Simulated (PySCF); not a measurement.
```yaml
atoms:
  - { symbol: H, position_ang: [0.0000, 0.0000, -0.9134] }
  - { symbol: O, position_ang: [0.0000, 0.0000, 0.0576] }
```

All numbers below come from PBE0/def2-TZVPPD, non-relativistic Hamiltonian with scalar-relativistic core potentials where named, at a bond length of 0.971 Å in PySCF 2.14.0.

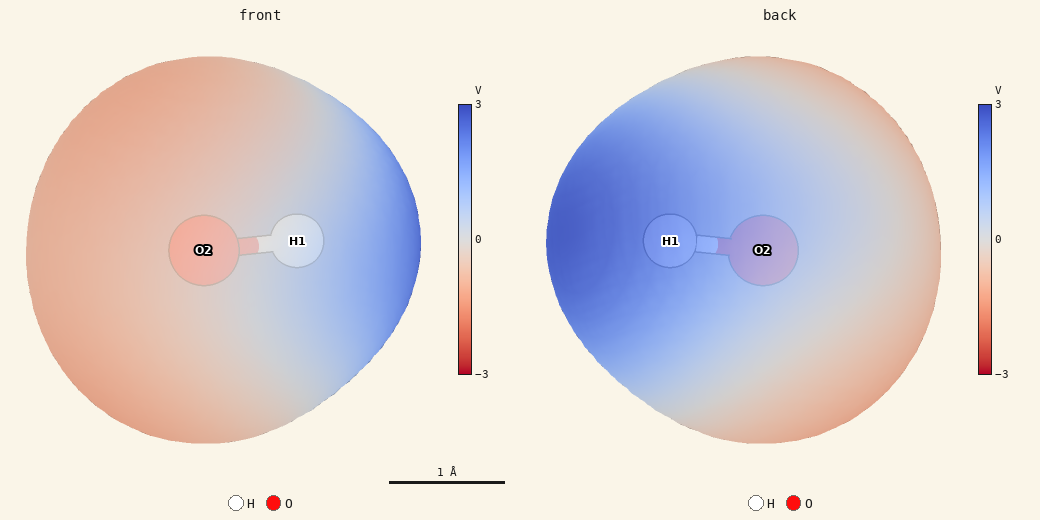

OH (doublet). The electrostatic potential painted on the density surface at 0.002 e/bohr³, seen from the front and from behind; the colour scale runs from red (negative) to blue (positive).

> Which sites attract a positive test charge, and which a negative one?

A positive charge is drawn to the negative regions and a negative charge to the positive ones. The most negative region (about −1.1 V) lies over O2, the most positive (about +2.7 V) over H1. O2 is a likely acceptor of a hydrogen bond.
